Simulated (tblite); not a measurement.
Geometry relaxation of C$_{6}$H$_{14}$BNSi (part 1 of 2)

System: C$_{6}$H$_{14}$BNSi.
Method: GFN2-xTB geometry optimisation, gas phase (tblite 0.8.0).

It belongs to a series of runs on one base structure; here: constitutional isomer.

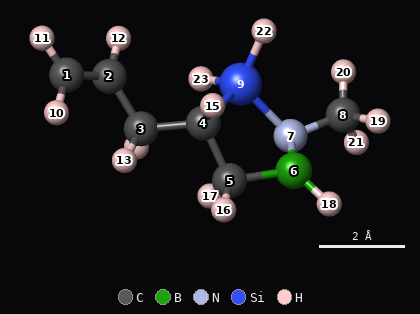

**Figure 1.** The structure as given in the input (ball-and-stick view, seen at a tilt; atoms are numbered from 1 in the order of the input).

### Input file
```
{"job": {"kind": "relax", "xc": "GFN2-xTB", "basis": "xTB"}, "charge": 0, "multiplicity": 1}
C      3.905800    -0.397900     0.366800
C      2.674900    -0.544200    -0.192300
C      1.700300     0.538300    -0.032400
C      0.425000     0.125800     0.674300
C     -0.463300     1.354200     0.746900
B     -1.968500     0.839100     0.817500
N     -2.133200     0.055200    -0.483400
C     -3.354800    -0.661000    -0.571700
Si    -0.655000    -0.938900    -0.448300
H      4.151900     0.523600     0.922500
H      4.660700    -1.148500     0.298000
H      2.465900    -1.468800    -0.710800
H      2.160100     1.348300     0.590300
H      1.426000     0.996500    -1.007600
H      0.588400    -0.336800     1.659000
H     -0.203600     2.054500     1.548300
H     -0.375400     1.814100    -0.279300
H     -2.837300     1.457200     1.314000
H     -3.931600    -0.684900     0.395000
H     -3.298600    -1.669700    -1.013300
H     -4.025000    -0.070600    -1.263700
H     -0.832300    -2.287900     0.030300
H     -0.085100    -0.870700    -1.804000
```

The first line tells a small driver script what to run in tblite; the rest is the geometry in Å.

Command:
```bash
OMP_NUM_THREADS=1 python <driver script> task.json out
```

### What the program printed
```
step      E/eV     max force
  0    -702.98290    4.057
  1    -703.48357    2.577
  2    -703.76884    2.337
  3    -703.96066    0.983
  4    -704.05618    0.706
  5    -704.09744    0.621
  6    -704.18097    0.695
  7    -704.23979    0.700
  8    -704.29611    0.464
  9    -704.32981    0.402
 10    -704.35456    0.300
 11    -704.37466    0.279
 12    -704.39303    0.241
 13    -704.40572    0.273
 14    -704.41529    0.234
 15    -704.42526    0.281
 16    -704.43582    0.250
 17    -704.44441    0.185
 18    -704.45056    0.164
 19    -704.45525    0.147
 20    -704.45944    0.178
 21    -704.46323    0.164
 22    -704.46652    0.119
 23    -704.46968    0.125
 24    -704.47308    0.129
 25    -704.47636    0.114
 26    -704.47881    0.084
 27    -704.48042    0.071
 28    -704.48172    0.079
 29    -704.48312    0.078
 30    -704.48449    0.068
 31    -704.48563    0.065
 32    -704.48657    0.062
 33    -704.48753    0.060
 34    -704.48863    0.071
 35    -704.48986    0.074
 36    -704.49112    0.072
 37    -704.49233    0.074
 38    -704.49342    0.063
 39    -704.49435    0.057
 40    -704.49510    0.049
 41    -704.49572    0.059
 42    -704.49625    0.050
 43    -704.49671    0.041
 44    -704.49714    0.042
 45    -704.49756    0.047
 46    -704.49797    0.045
 47    -704.49832    0.042
 48    -704.49859    0.036
 49    -704.49880    0.032
 50    -704.49898    0.027
 51    -704.49915    0.030
 52    -704.49933    0.033
 53    -704.49952    0.036
 54    -704.49971    0.033
 55    -704.49989    0.030
 56    -704.50008    0.030
 57    -704.50027    0.040
 58    -704.50048    0.048
 59    -704.50072    0.043
 60    -704.50096    0.035
 61    -704.50117    0.031
 62    -704.50139    0.036
 63    -704.50165    0.047
 64    -704.50202    0.050
 65    -704.50249    0.055
 66    -704.50303    0.055
 67    -704.50370    0.072
 68    -704.50456    0.080
 69    -704.50572    0.075
 70    -704.50708    0.080
 71    -704.50842    0.085
 72    -704.50817    0.198
 73    -704.51021    0.093
 74    -704.51096    0.075
 75    -704.51269    0.137
 76    -704.51361    0.066
 77    -704.51433    0.065
 78    -704.51584    0.175
 79    -704.51702    0.049
 80    -704.51758    0.054
 81    -704.51830    0.115
 82    -704.51898    0.060
 83    -704.51951    0.055
 84    -704.52064    0.050
 85    -704.52123    0.055
 86    -704.52170    0.052
 87    -704.52230    0.045
 88    -704.52279    0.039
 89    -704.52314    0.035
 90    -704.52340    0.034
 91    -704.52365    0.045
 92    -704.52395    0.038
 93    -704.52446    0.035
 94    -704.52474    0.030
 95    -704.52505    0.031
 96    -704.52524    0.029
 97    -704.52536    0.025
 98    -704.52547    0.024
 99    -704.52558    0.024
100    -704.52572    0.025
101    -704.52586    0.028
102    -704.52603    0.026
103    -704.52622    0.034
104    -704.52645    0.038
105    -704.52670    0.041
106    -704.52695    0.040
107    -704.52721    0.034
108    -704.52748    0.032
109    -704.52779    0.040
110    -704.52798    0.047
111    -704.52830    0.041
112    -704.52861    0.039
113    -704.52904    0.037
114    -704.52937    0.043
115    -704.52975    0.047
116    -704.53012    0.043
117    -704.53051    0.039
118    -704.53081    0.034
119    -704.53105    0.030
120    -704.53123    0.039
121    -704.53138    0.036
122    -704.53150    0.023
123    -704.53157    0.014
124    -704.53160    0.010
125    -704.53161    0.009
```

### Trajectory as extended XYZ (Å, eV, eV/Å), 10 of the 126 frames kept, from step=0 to step=125
```
23
Properties=species:S:1:pos:R:3:forces:R:3 step=0 energy=-702.98290
C     3.9058   -0.3979    0.3668   -1.7200   0.3850  -0.4420
C     2.6749   -0.5442   -0.1923    2.8640   0.0650   1.1220
C     1.7003    0.5383   -0.0324    0.0840   0.9940   0.3620
C     0.4250    0.1258    0.6743   -0.3410  -0.2920  -0.3380
C    -0.4633    1.3542    0.7469   -0.7930   0.4060   0.2970
B    -1.9685    0.8391    0.8175    0.1630   0.8800  -3.1930
N    -2.1332    0.0552   -0.4834    1.2590  -0.5380   3.8190
C    -3.3548   -0.6610   -0.5717   -2.5870   0.4450  -0.8350
Si   -0.6550   -0.9389   -0.4483   -0.0980   0.3160  -0.9530
H     4.1519    0.5236    0.9225   -0.0810  -0.7420  -0.4350
H     4.6607   -1.1485    0.2980    0.2280  -0.1800   0.0050
H     2.4659   -1.4688   -0.7108   -0.3540   0.2090  -0.0690
H     2.1601    1.3483    0.5903   -0.1200  -0.4390  -0.5540
H     1.4260    0.9965   -1.0076    0.1980  -0.3450   0.4030
H     0.5884   -0.3368    1.6590    0.2400   0.3420  -0.2520
H    -0.2036    2.0545    1.5483    0.3560   0.0670  -0.3760
H    -0.3754    1.8141   -0.2793   -0.0910   0.1660   1.2740
H    -2.8373    1.4572    1.3140   -0.0360  -0.6780   0.1630
H    -3.9316   -0.6849    0.3950    0.6160  -0.3050  -0.7740
H    -3.2986   -1.6697   -1.0133    0.2360   0.3600   0.3610
H    -4.0250   -0.0706   -1.2637    0.3160  -0.4970   0.3520
H    -0.8323   -2.2879    0.0303   -0.1240  -0.4450   0.1130
H    -0.0851   -0.8707   -1.8040   -0.2130  -0.1730  -0.0500
23
Properties=species:S:1:pos:R:3:forces:R:3 step=14 energy=-704.41529
C     3.9618   -0.4365    0.3908    0.0460   0.0250   0.0110
C     2.7468   -0.5127   -0.1205    0.0480  -0.0290   0.0540
C     1.7514    0.5927   -0.0325    0.0470   0.0530  -0.0490
C     0.3995    0.1926    0.5545    0.0410   0.0330   0.0530
C    -0.4888    1.4375    0.7386   -0.0530   0.0630   0.0360
B    -1.9987    0.9622    0.6880   -0.0850   0.0170  -0.0210
N    -2.1560   -0.2015   -0.0789    0.0000   0.0160  -0.1080
C    -3.4347   -0.7065   -0.5238   -0.1330  -0.0270  -0.0100
Si   -0.6593   -0.9953   -0.4794    0.1630  -0.0390  -0.0990
H     4.2786    0.4423    0.9325    0.0110  -0.0360  -0.0230
H     4.7023   -1.2125    0.2897   -0.0900  -0.0580   0.0080
H     2.4149   -1.3873   -0.6652    0.0270  -0.0350   0.0230
H     2.1732    1.4109    0.5597    0.0060  -0.0100  -0.0180
H     1.5841    0.9652   -1.0477   -0.0090   0.0790  -0.0450
H     0.5619   -0.2326    1.5465    0.1050  -0.0990   0.0620
H    -0.1758    2.0102    1.6133   -0.0650  -0.0590   0.1180
H    -0.3055    2.1070   -0.1091   -0.1240  -0.0140  -0.0360
H    -2.9309    1.4507    1.1909   -0.0560   0.2270   0.0160
H    -4.1353   -0.8170    0.3048    0.0270   0.0570   0.1010
H    -3.3269   -1.6811   -0.9990    0.0850   0.0350  -0.0180
H    -3.8826   -0.0157   -1.2446    0.0270  -0.0700  -0.0120
H    -0.8011   -2.3834   -0.0569    0.0870  -0.1760   0.0950
H    -0.2836   -0.9622   -1.8960   -0.1070   0.0490  -0.1390
23
Properties=species:S:1:pos:R:3:forces:R:3 step=28 energy=-704.48172
C     3.9659   -0.4613    0.4016   -0.0310  -0.0020  -0.0130
C     2.7497   -0.4967   -0.1118   -0.0380   0.0280  -0.0360
C     1.7699    0.6292   -0.0576   -0.0690   0.0260   0.0270
C     0.4191    0.2114    0.5352   -0.0500  -0.0450  -0.0130
C    -0.5042    1.4252    0.7827    0.0240  -0.0130  -0.0040
B    -2.0188    0.9714    0.6626    0.0370   0.0270  -0.0290
N    -2.1581   -0.2126   -0.0745    0.0620   0.0360   0.0170
C    -3.4353   -0.7326   -0.5138    0.0310   0.0010   0.0210
Si   -0.6454   -0.9822   -0.4986   -0.0050  -0.0500  -0.0080
H     4.3441    0.4102    0.9115   -0.0350   0.0130   0.0040
H     4.6465   -1.2924    0.3314   -0.0140  -0.0380  -0.0050
H     2.3914   -1.3805   -0.6249    0.0080  -0.0320   0.0120
H     2.1856    1.4415    0.5448    0.0340   0.0320  -0.0350
H     1.6050    1.0065   -1.0727    0.0390   0.0120   0.0140
H     0.6278   -0.2621    1.5018   -0.0400   0.0370   0.0030
H    -0.2265    1.9427    1.7032   -0.0190  -0.0230   0.0150
H    -0.3468    2.1503   -0.0243    0.0530   0.0070   0.0320
H    -2.9466    1.5719    1.0482   -0.0260   0.0160   0.0120
H    -4.1275   -0.8184    0.3248   -0.0080  -0.0010   0.0130
H    -3.3067   -1.7147   -0.9644   -0.0040  -0.0250  -0.0010
H    -3.8819   -0.0654   -1.2560    0.0010  -0.0440   0.0030
H    -0.6534   -2.3776   -0.0385    0.0050   0.0170  -0.0070
H    -0.4584   -0.9369   -1.9546    0.0440   0.0200  -0.0240
23
Properties=species:S:1:pos:R:3:forces:R:3 step=42 energy=-704.49625
C     3.9250   -0.4847    0.3995    0.0140  -0.0040  -0.0160
C     2.7141   -0.4980   -0.1257    0.0000  -0.0270   0.0180
C     1.7572    0.6456   -0.0714    0.0490  -0.0100  -0.0060
C     0.4134    0.2275    0.5274    0.0370   0.0210   0.0030
C    -0.4998    1.4423    0.7947   -0.0100  -0.0130   0.0170
B    -2.0105    1.0036    0.6136   -0.0310  -0.0080   0.0100
N    -2.1388   -0.2010   -0.0919   -0.0310   0.0010   0.0060
C    -3.4122   -0.7613   -0.4919    0.0110  -0.0020  -0.0010
Si   -0.6274   -0.9669   -0.5212   -0.0240   0.0240   0.0180
H     4.3133    0.3898    0.8972    0.0010  -0.0150   0.0040
H     4.5865   -1.3332    0.3476   -0.0130  -0.0010   0.0010
H     2.3364   -1.3867   -0.6166    0.0050   0.0060  -0.0260
H     2.1939    1.4503    0.5267   -0.0010   0.0280  -0.0180
H     1.5940    1.0264   -1.0851    0.0110   0.0090   0.0120
H     0.6238   -0.2550    1.4884   -0.0020   0.0220   0.0120
H    -0.2695    1.8858    1.7657    0.0070   0.0260  -0.0050
H    -0.2802    2.2188    0.0538   -0.0070  -0.0200   0.0240
H    -2.9428    1.6101    0.9826   -0.0180  -0.0060  -0.0220
H    -4.0939   -0.8185    0.3585    0.0110   0.0030  -0.0120
H    -3.2726   -1.7622   -0.8979   -0.0010  -0.0020   0.0210
H    -3.8792   -0.1414   -1.2611   -0.0080  -0.0140  -0.0050
H    -0.6134   -2.3605   -0.0629   -0.0220  -0.0190  -0.0110
H    -0.4222   -0.9038   -1.9739    0.0220   0.0010  -0.0260
23
Properties=species:S:1:pos:R:3:forces:R:3 step=56 energy=-704.50008
C     3.9168   -0.5044    0.3982    0.0000  -0.0100  -0.0130
C     2.7079   -0.4977   -0.1318    0.0080   0.0080  -0.0080
C     1.7632    0.6562   -0.0743   -0.0110  -0.0040   0.0060
C     0.4189    0.2432    0.5333   -0.0130  -0.0120  -0.0020
C    -0.5060    1.4499    0.8059   -0.0070   0.0000  -0.0010
B    -2.0171    1.0124    0.6032   -0.0060  -0.0100   0.0200
N    -2.1378   -0.1980   -0.0918    0.0020  -0.0140  -0.0160
C    -3.4044   -0.7780   -0.4823   -0.0090  -0.0040  -0.0030
Si   -0.6206   -0.9513   -0.5202    0.0180  -0.0080  -0.0220
H     4.3168    0.3580    0.9080   -0.0120  -0.0210   0.0020
H     4.5630   -1.3637    0.3394    0.0110  -0.0010   0.0050
H     2.3255   -1.3751   -0.6394   -0.0010   0.0060  -0.0030
H     2.2116    1.4615    0.5149   -0.0230   0.0030  -0.0010
H     1.5959    1.0329   -1.0889    0.0060   0.0130   0.0120
H     0.6337   -0.2368    1.4943    0.0020   0.0040   0.0040
H    -0.2871    1.8828    1.7845   -0.0050   0.0210  -0.0040
H    -0.2839    2.2371    0.0791    0.0130   0.0070  -0.0090
H    -2.9598    1.6189    0.9453    0.0110   0.0130   0.0090
H    -4.0901   -0.8091    0.3654   -0.0040   0.0040   0.0010
H    -3.2571   -1.7922   -0.8506    0.0060  -0.0060   0.0170
H    -3.8736   -0.1917   -1.2759    0.0120   0.0050  -0.0120
H    -0.6337   -2.3541   -0.0891    0.0110   0.0020   0.0040
H    -0.3870   -0.8739   -1.9711   -0.0090   0.0050   0.0140
```

The GFN2-xTB geometry optimisation behind this (23 atoms in its input) took 2.1 s (wall time) on one thread of Arm Neoverse N1, with a peak memory of 0.18 GiB. The host was shared, so the time is rough.
